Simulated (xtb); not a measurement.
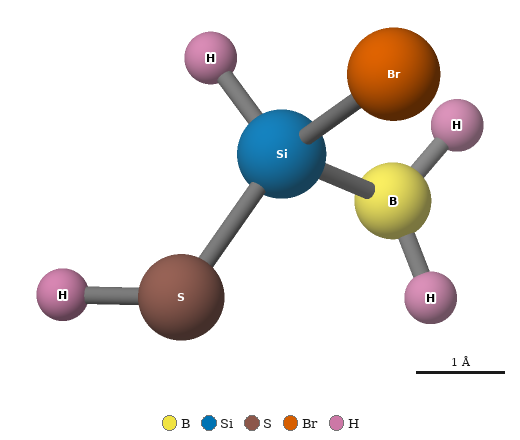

Figure 1. The structure as given in the input (ball-and-stick view, seen at a tilt).

# Molecular dynamics of BSiH$_{4}$SBr (part 1 of 2)

System: BSiH$_{4}$SBr.
Method: GFN2-xTB (xtb 6.7.1).

### Input file
```python
from pathlib import Path
import subprocess as sp
from rdkit import Chem
from rdkit.Chem import AllChem

smiles = "B[SiH](S)Br"
m = Chem.AddHs(Chem.MolFromSmiles(smiles))
params = AllChem.ETKDGv3()
params.randomSeed = 885
AllChem.EmbedMolecule(m, params)
Path("mol.xyz").write_text(Chem.MolToXYZBlock(m))

cmd = ["xtb", "--acc", "0.001", "--input", "input.inp", "--gfn2", "-c", "0", "--uhf", "0", "--md", "--", "mol.xyz"]
with open("xtb.out", "w") as log:
    sp.run(cmd, stdout=log, stderr=sp.DEVNULL)
print(open("xtb.out").read())
```

### File input.inp
```
$md
   temp=300
   time=0.3
   step=0.5
   dump=12.0
   hmass=1
   shake=0
   nvt=false
$scc
   guess=sad
$end
```

### File mol.xyz
```
8

B     -1.322686   -0.725725    0.238993
Si     0.223823    0.459244    0.122256
S      1.887198   -0.448330   -0.845319
Br    -0.509716    2.260548   -1.041075
H     -2.307934   -0.224321    0.676983
H     -1.438587   -1.515288   -0.642816
H      0.516315    0.945072    1.469177
H      2.951587   -0.751202    0.021801
```

Hardware: 1 thread of Intel Xeon (Granite Rapids), 64 GiB of memory available, shared host.

Command:
```bash
python run_xtb.py
```

### Output
```
* xtb version 6.7.1
   ID    Z sym.   atoms
    1    5 B      1
    2   14 Si     2
    3   16 S      3
    4   35 Br     4
    5    1 H      5-8

           -------------------------------------------------
          |                Calculation Setup                |
           -------------------------------------------------

          program call               : xtb --acc 0.001 --input input.inp --gfn2 -c 0 --uhf 0 --md -- mol.xyz
          coordinate file            : mol.xyz
          omp threads                :                     1

           -------------------------------------------------
          |                 G F N 2 - x T B                 |
           -------------------------------------------------

      * Hamiltonian:
        H0-scaling (s, p, d)           1.850000    2.230000    2.230000
        zeta-weighting                 0.500000
      * Dispersion:
        s8                             2.700000
        a1                             0.520000
        a2                             5.000000
        s9                             5.000000
      * Repulsion:
        kExp                           1.500000    1.000000
        rExp                           1.000000
      * Coulomb:
        alpha                          2.000000
        third order                    shell-resolved
        anisotropic                    true
        a3                             3.000000
        a5                             4.000000
        cn-shift                       1.200000
        cn-exp                         4.000000
        max-rad                        5.000000

          ...................................................
          :                      SETUP                      :
          :.................................................:
          :  # basis functions                  38          :
          :  # atomic orbitals                  35          :
          :  # shells                           15          :
          :  # electrons                        24          :
          :  max. iterations                   250          :
          :  Hamiltonian                  GFN2-xTB          :
          :  restarted?                      false          :
          :  GBSA solvation                  false          :
          :  PC potential                    false          :
          :  electronic temp.          300.0000000     K    :
          :  accuracy                    0.0010000          :
          :  -> integral cutoff          0.5500000E+02      :
          :  -> integral neglect         0.1000000E-10      :
          :  -> SCF convergence          0.1000000E-08 Eh   :
          :  -> wf. convergence          0.1000000E-06 e    :
          :  Broyden damping             0.4000000          :
          :  net charge                          0          :
          :  unpaired electrons                  0          :
          ...................................................

 iter      E             dE          RMSdq      gap      omega  full diag
   1    -12.1500535 -0.121501E+02  0.126E+01    2.18       0.0  T
   2    -12.3383720 -0.188319E+00  0.657E+00    1.45       1.0  T
   3    -12.3788975 -0.405255E-01  0.460E+00    1.67       1.0  T
   4    -12.3967509 -0.178534E-01  0.201E+00    1.77       1.0  T
   5    -12.4110673 -0.143164E-01  0.800E-01    1.89       1.0  T
   6    -12.4117382 -0.670917E-03  0.635E-01    1.87       1.0  T
   7    -12.4121570 -0.418787E-03  0.351E-01    1.83       1.0  T
   8    -12.4123139 -0.156892E-03  0.176E-01    1.88       1.0  T
   9    -12.4121672  0.146725E-03  0.246E-01    1.80       1.0  T
  10    -12.4123922 -0.225050E-03  0.770E-02    1.87       1.0  T
  11    -12.4123980 -0.581914E-05  0.157E-02    1.85       2.3  T
  12    -12.4123981 -0.848800E-07  0.166E-02    1.85       2.1  T
  13    -12.4123985 -0.414220E-06  0.493E-03    1.85       7.2  T
  14    -12.4123986 -0.928849E-08  0.135E-03    1.85      26.2  T
  15    -12.4123986  0.328116E-09  0.597E-04    1.85      59.3  T
  16    -12.4123986 -0.106320E-08  0.212E-04    1.85     167.0  T
  17    -12.4123986 -0.136298E-09  0.528E-05    1.85     669.1  T
  18    -12.4123986 -0.788347E-11  0.114E-05    1.85    3107.3  T
  19    -12.4123986  0.568434E-13  0.715E-06    1.85    4944.9  T
  20    -12.4123986 -0.103029E-12  0.188E-06    1.85   18786.9  T
  21    -12.4123986  0.266454E-13  0.116E-06    1.85   30379.0  T
  22    -12.4123986 -0.230926E-13  0.442E-07    1.85   79994.9  T
  23    -12.4123986  0.106581E-13  0.284E-07    1.85  100000.0  T

   *** convergence criteria satisfied after 23 iterations ***

         #    Occupation            Energy/Eh            Energy/eV
      -------------------------------------------------------------
         1        2.0000           -0.8529359             -23.2096
       ...           ...                  ...                  ...
         6        2.0000           -0.4726544             -12.8616
         7        2.0000           -0.4637028             -12.6180
         8        2.0000           -0.4426309             -12.0446
         9        2.0000           -0.4389173             -11.9435
        10        2.0000           -0.4263442             -11.6014
        11        2.0000           -0.4144861             -11.2787
        12        2.0000           -0.3917180             -10.6592 (HOMO)
        13                         -0.3237341              -8.8093 (LUMO)
        14                         -0.2278708              -6.2007
        15                         -0.2035443              -5.5387
        16                         -0.1997289              -5.4349
        17                         -0.1425288              -3.8784
       ...                                ...                  ...
        35                          0.8287646              22.5518
      -------------------------------------------------------------
                  HL-Gap            0.0679840 Eh            1.8499 eV
             Fermi-level           -0.3577261 Eh           -9.7342 eV

 SCC (total)                   0 d,  0 h,  0 min,  0.007 sec
 SCC setup                      ...        0 min,  0.000 sec (  0.901%)
 Dispersion                     ...        0 min,  0.000 sec (  0.392%)
 classical contributions        ...        0 min,  0.000 sec (  0.153%)
 integral evaluation            ...        0 min,  0.001 sec ( 12.359%)
 iterations                     ...        0 min,  0.005 sec ( 66.387%)
 molecular gradient             ...        0 min,  0.001 sec ( 18.950%)
 printout                       ...        0 min,  0.000 sec (  0.763%)

         :::::::::::::::::::::::::::::::::::::::::::::::::::::
         ::                     SUMMARY                     ::
         :::::::::::::::::::::::::::::::::::::::::::::::::::::
         :: total energy             -12.354263157067 Eh    ::
         :: gradient norm              0.064865651179 Eh/a0 ::
         :: HOMO-LUMO gap              1.849938182811 eV    ::
         ::.................................................::
         :: SCC energy               -12.412392025806 Eh    ::
         :: -> isotropic ES            0.039113309513 Eh    ::
         :: -> anisotropic ES          0.001565885570 Eh    ::
         :: -> anisotropic XC         -0.010491322153 Eh    ::
         :: -> dispersion             -0.006066734871 Eh    ::
         :: repulsion energy           0.058128868739 Eh    ::
         :: add. restraining           0.000000000000 Eh    ::
         :: total charge              -0.000000000000 e     ::
         :::::::::::::::::::::::::::::::::::::::::::::::::::::

           -------------------------------------------------
          |                Property Printout                |
           -------------------------------------------------

    * Orbital Energies and Occupations

         #    Occupation            Energy/Eh            Energy/eV
      -------------------------------------------------------------
         1        2.0000           -0.8529359             -23.2096
         2        2.0000           -0.7541358             -20.5211
         3        2.0000           -0.6775039             -18.4358
         4        2.0000           -0.5231678             -14.2361
         5        2.0000           -0.5062756             -13.7765
         6        2.0000           -0.4726544             -12.8616
         7        2.0000           -0.4637028             -12.6180
         8        2.0000           -0.4426309             -12.0446
         9        2.0000           -0.4389173             -11.9435
        10        2.0000           -0.4263442             -11.6014
        11        2.0000           -0.4144861             -11.2787
        12        2.0000           -0.3917180             -10.6592 (HOMO)
        13                         -0.3237341              -8.8093 (LUMO)
        14                         -0.2278708              -6.2007
        15                         -0.2035443              -5.5387
        16                         -0.1997289              -5.4349
        17                         -0.1425288              -3.8784
        18                         -0.0924171              -2.5148
        19                         -0.0740941              -2.0162
        20                         -0.0529423              -1.4406
        21                         -0.0191649              -0.5215
        22                         -0.0112202              -0.3053
        23                          0.0155729               0.4238
       ...                                ...                  ...
        35                          0.8287646              22.5518
      -------------------------------------------------------------
                  HL-Gap            0.0679840 Eh            1.8499 eV
             Fermi-level           -0.3577261 Eh           -9.7342 eV

     #   Z          covCN         q      C6AA      α(0)
     1   5 B        2.804     0.190    18.411     7.170
     2  14 Si       3.560     0.492    99.006    19.152
     3  16 S        1.795    -0.379   157.706    21.137
     4  35 Br       0.828    -0.208   190.558    22.256
     5   1 H        0.932    -0.081     4.940     3.475
     6   1 H        0.932    -0.075     4.763     3.413
     7   1 H        0.919    -0.093     5.323     3.608
     8   1 H        0.915     0.154     1.367     1.829

 Mol. C6AA /au·bohr⁶  :       2338.054532
 Mol. C8AA /au·bohr⁸  :     112432.844615
 Mol. α(0) /au        :         82.040998

Wiberg/Mayer (AO) data.
largest (>0.10) Wiberg bond orders for each atom

 ---------------------------------------------------------------------------
     #   Z sym  total        # sym  WBO       # sym  WBO       # sym  WBO
 ---------------------------------------------------------------------------
     1   5 B    3.033 --     5 H    0.996     6 H    0.993     2 Si   0.873
     2  14 Si   3.804 --     4 Br   1.067     3 S    0.964     1 B    0.873
                             7 H    0.870
     3  16 S    2.042 --     2 Si   0.964     8 H    0.934
     4  35 Br   1.229 --     2 Si   1.067
     5   1 H    0.993 --     1 B    0.996
     6   1 H    0.994 --     1 B    0.993
     7   1 H    0.991 --     2 Si   0.870
     8   1 H    0.976 --     3 S    0.934
 ---------------------------------------------------------------------------

Topologies differ in total number of bonds
Writing topology from bond orders to xtbtopo.mol

molecular dipole:
                 x           y           z       tot (Debye)
 q only:       -0.094      -0.536       0.950
   full:        0.268      -1.581       1.750       6.033
molecular quadrupole (traceless):
                xx          xy          yy          xz          yz          zz
 q only:        2.177       1.077      -2.055       2.378       0.792      -0.122
  q+dip:        5.982       5.070      -7.736       1.646       5.943       1.754
   full:        5.945       4.251      -7.981       2.227       4.448       2.036

           -------------------------------------------------
          | TOTAL ENERGY              -12.354263157067 Eh   |
          | GRADIENT NORM               0.064865651179 Eh/α |
          | HOMO-LUMO GAP               1.849938182811 eV   |
           -------------------------------------------------
           -------------------------------------------------
          |               Molecular Dynamics                |
           -------------------------------------------------
 trajectories on xtb.trj or xtb.trj.<n>

 MD time /ps        :    0.30
 dt /fs             :    0.50
 SCC accuracy       :    2.00
 temperature /K     :  300.00
 max steps          :   600
 block length (av.) :  5000
 dumpstep(trj) /fs  :   12.00    24
 dumpstep(coords)/fs: 1000.00  2000
 H atoms mass (amu) :     1
 # deg. of freedom  :    24
 SHAKE off
         time (ps)    <Epot>      Ekin   <T>   T     Etot       error
      0    0.00      0.00000   0.0570    0.    0.   -12.29726   -0.0000
    200    0.10    -12.27628   0.0417  939. 1097.   -12.29803   -0.0038
    400    0.20    -12.30765   0.0430  961. 1132.   -12.30233    0.0005
 average properties
 Epot               :  -12.318402709394878
 Epot (accurate SCC):  -12.338667005939611
 Ekin               :   3.7047667235215742E-002
 Etot               :  -12.281355042159664
 T                  :   974.89492224155947
 normal exit of md()

------------------------------------------------------------------------
------------------------------------------------------------------------
 total:
 *  cpu-time:     0 d,  0 h,  0 min,  3.047 sec
 * ratio c/w:     1.000 speedup
 SCF:
 *  cpu-time:     0 d,  0 h,  0 min,  0.007 sec
 * ratio c/w:     1.000 speedup
 MD:
 *  cpu-time:     0 d,  0 h,  0 min,  3.034 sec
 * ratio c/w:     1.000 speedup
```
